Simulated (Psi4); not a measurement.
**U-revPBE/def2-SVPD run of C2H6N (SMILES [CH2]CN)**

What is the vertical doublet–quartet gap of C2H6N at U-revPBE/def2-SVPD? 

The calculation is run with Psi4 1.11.

## 1. Starting point

The species is C2H6N (9 atoms), meant as a doublet with charge 0. SMILES: `[CH2]CN`. The coordinates come from a GFN2-xTB relaxation. This is one conformer, not always the lowest.

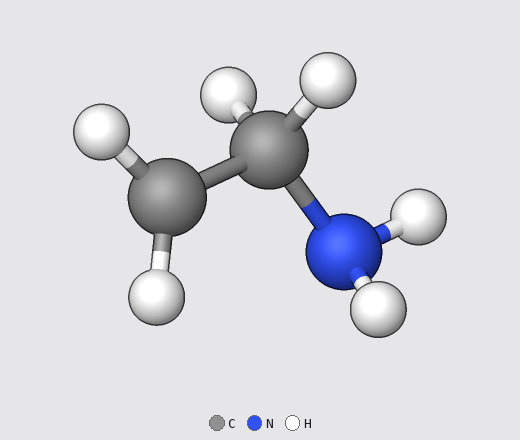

Viewed from a chosen angle; carbon grey, nitrogen blue, hydrogen white.

## 2. Energy and gradient at U-revPBE/def2-SVPD

c2h6n.dat

```
memory 1.6 GB

molecule m {
  0 2
  C     -0.885650     0.477580    -0.756320
  C      0.400520    -0.026820    -0.253930
  N      0.263130    -0.719740     1.012570
  H     -0.931840     0.958580    -1.712460
  H     -1.781620     0.344610    -0.185660
  H      1.127210     0.817220    -0.207220
  H      0.837500    -0.740650    -0.972530
  H      1.169750    -0.982500     1.381540
  H     -0.198990    -0.128280     1.694020
  symmetry c1
}

set {
  basis def2-SVPD
  reference uks
  puream true
  e_convergence 1e-09
  d_convergence 1e-08
  scf_type pk
  dft_radial_points 99
  dft_spherical_points 590
  maxiter 200
}

energy_value, wavefunction = gradient('revpbe', return_wfn=True)
```

Command:

```console
$ psi4 -n 1 c2h6n.dat c2h6n.out
```

c2h6n.out, cut to the lines that bear on the results:

```text
[...]
  Running in c1 symmetry.
[...]
  Nuclear repulsion =   76.742630235954934
[...]
  Multiplicity = 2
[...]
  Nalpha       = 13
  Nbeta        = 12
[...]
    Number of basis functions: 108
[...]
   @UKS iter   1:  -133.97225391139258   -6.45243e-02   8.08099e-03 ADIIS/DIIS
[...]
   @UKS iter  13:  -134.37249449808709   -1.79057e-12   6.51108e-09 DIIS
[...]
   @S^2 Observed:                7.538211072E-01
[...]
    Orbital Energies [Eh]
    ---------------------
    Alpha Occupied:
       1A    -13.991967     2A     -9.935945     3A     -9.908904
       4A     -0.804281     5A     -0.657555     6A     -0.536475
       7A     -0.447222     8A     -0.419056     9A     -0.376409
      10A     -0.345114    11A     -0.333423    12A     -0.202557
      13A     -0.164229
    Alpha Virtual:
      14A      0.005203    15A      0.033602    16A      0.041733
      17A      0.073430    18A      0.084968    19A      0.097753
      20A      0.110106    21A      0.144418    22A      0.160051
      23A      0.160695    24A      0.172125    25A      0.190523
[...]
  @UKS Final Energy:  -134.37249449808709
   => Energetics <=
    Nuclear Repulsion Energy =             76.7426302359549339
    One-Electron Energy =                -331.8506143248403077
    Two-Electron Energy =                 140.6550497760699727
    DFT Exchange-Correlation Energy =     -19.9195601852716955
    Empirical Dispersion Energy =           0.0000000000000000
    VV10 Nonlocal Energy =                  0.0000000000000000
    Total Energy =                       -134.3724944980870930
[...]
 Multipole Moments:
 ------------------------------------------------------------------------------------
     Multipole            Electronic (a.u.)      Nuclear  (a.u.)        Total (a.u.)
 ------------------------------------------------------------------------------------
 L = 1.  Multiply by 2.5417464519 to convert [e a0] to [Debye]
 Dipole X            :         -0.0948890            0.4515346            0.3566456
 Dipole Y            :         -0.4890148            0.8155955            0.3265807
 Dipole Z            :          0.3895192           -0.2672196            0.1222996
 Magnitude           :                                                    0.4988068
[...]
  -Total Gradient:
     Atom            X                  Y                   Z
    ------   -----------------  -----------------  -----------------
       1       -0.006047336832     0.001318125952    -0.000517542649
       2       -0.004309862159    -0.000027009740    -0.002338759293
       3        0.004557761985     0.009084628806    -0.000770963985
       4        0.002090346324    -0.009342580148     0.016427977140
       5        0.017351267316     0.002418989249    -0.008892470031
       6       -0.005176825738    -0.005211639250     0.002251959155
       7       -0.004345864762     0.004231888252     0.007192917922
       8       -0.006460214417     0.002334173369    -0.005299013949
       9        0.002339086040    -0.004805441335    -0.008053714022
[...]
```

Run time: 54 s. Hardware: 1 thread of AMD EPYC 7R43 (Zen 3), shared host; peak memory 0.59 GiB.

## 3. The quartet: the energy at U-revPBE/def2-SVPD

job.json

```json
{
 "schema_name": "qcschema_input",
 "schema_version": 1,
 "molecule": {
  "schema_name": "qcschema_molecule",
  "schema_version": 2,
  "symbols": ["C", "C", "N", "H", "H", "H", "H", "H", "H"],
  "geometry": [-1.67363594, 0.9024954, -1.42923766, 0.75687311, -0.05068245, -0.47985815, 0.49724364, -1.36011148, 1.91347998, -1.76092239, 1.81145367, -3.2360804, -3.36677386, 0.65121852, -0.35084655, 2.13011818, 1.54432198, -0.39158905, 1.58264563, -1.39962565, -1.83781535, 2.21050713, -1.85665592, 2.61073223, -0.3760366, -0.24241407, 3.20123385],
  "molecular_charge": 0,
  "molecular_multiplicity": 4,
  "fix_symmetry": "c1"
 },
 "driver": "energy",
 "model": {
  "method": "revpbe",
  "basis": "def2-SVPD"
 },
 "keywords": {
  "reference": "uks",
  "puream": true,
  "e_convergence": 1e-09,
  "d_convergence": 1e-08,
  "scf_type": "pk",
  "dft_radial_points": 99,
  "dft_spherical_points": 590,
  "maxiter": 200,
  "scf_properties": ["MAYER_INDICES", "DIPOLE", "QUADRUPOLE"]
 }
}
```

Command:

```console
$ psi4 --qcschema job.json -n 1 --memory 1600MB
```

stdout, cut to the lines that bear on the results:

```text
[...]
  Running in c1 symmetry.
[...]
  Nuclear repulsion =   76.742630329391901
[...]
  Multiplicity = 4
[...]
  Nalpha       = 14
  Nbeta        = 11
[...]
    Number of basis functions: 108
[...]
   @UKS iter   1:  -133.75388442527992    1.53845e-01   7.31047e-03 ADIIS/DIIS
[...]
   @UKS iter  15:  -134.15436540201966   -9.94760e-13   3.36464e-09 DIIS
[...]
   @S^2 Observed:                3.756514383E+00
[...]
  @UKS Final Energy:  -134.15436540201966
   => Energetics <=
    Nuclear Repulsion Energy =             76.7426303293919005
    One-Electron Energy =                -329.8572668783527888
    Two-Electron Energy =                 138.7479253957374681
    DFT Exchange-Correlation Energy =     -19.7876542487962332
    Empirical Dispersion Energy =           0.0000000000000000
    VV10 Nonlocal Energy =                  0.0000000000000000
    Total Energy =                       -134.1543654020196641
[...]
 Multipole Moments:
 ------------------------------------------------------------------------------------
     Multipole            Electronic (a.u.)      Nuclear  (a.u.)        Total (a.u.)
 ------------------------------------------------------------------------------------
 L = 1.  Multiply by 2.5417464519 to convert [e a0] to [Debye]
 Dipole X            :         -0.9599114            0.4515346           -0.5083767
 Dipole Y            :         -0.8012150            0.8155955            0.0143805
 Dipole Z            :         -0.5188360           -0.2672196           -0.7860556
 Magnitude           :                                                    0.9362356
 L = 2.  Multiply by 1.3450342976 to convert [e a0^2] to [Debye ang]
 Quadrupole XX       :        -68.2837721           48.3858861          -19.8978859
 Quadrupole XY       :         23.2315106          -22.5828774            0.6486331
[...]
```

The result, in JSON:

```text
{
 "driver": "energy",
 "model": {
  "method": "revpbe",
  "basis": "def2-SVPD"
 },
 "success": true,
 "return_result": -134.15436540201966,
 "properties": {
  "calcinfo_nbasis": 108,
  "calcinfo_nmo": 108,
  "calcinfo_nalpha": 14,
  "calcinfo_nbeta": 11,
  "calcinfo_natom": 9,
  "nuclear_repulsion_energy": 76.7426303293919,
  "return_energy": -134.15436540201966,
  "scf_one_electron_energy": -329.8572668783528,
  "scf_two_electron_energy": 138.74792539573747,
  "scf_xc_energy": -19.787654248796233,
  "scf_dipole_moment": [-0.5083767491103208, 0.01438051087581893, -0.7860555669613217],
  "scf_total_energy": -134.15436540201966,
  "scf_iterations": 15
 }
}
```

Run time: 51 s. Hardware: 1 thread of AMD EPYC 7R43 (Zen 3), shared host; peak memory 0.59 GiB.

## 4. Results

Level: U-revPBE/def2-SVPD.

```
                                        quantity          value
                           doublet: total energy  -134.37249 Eh
                          doublet: dipole moment         1.27 D
     doublet: HOMO energy (highest over α and β)       -4.47 eV
      doublet: LUMO energy (lowest over α and β)       -2.25 eV
                                   doublet: ⟨S²⟩          0.754
               doublet: largest force on an atom     1.010 eV/Å
                           quartet: total energy  -134.15437 Eh
                          quartet: dipole moment         2.38 D
     quartet: HOMO energy (highest over α and β)       -1.22 eV
                                   quartet: ⟨S²⟩          3.757
vertical energy of the quartet above the doublet       5.936 eV
```

What this shows: At this shape the quartet lies 5.94 eV (573 kJ/mol) above the doublet. The largest force (doublet) is 1.01 eV/Å: the shape isn't a stationary point for this species at this level.
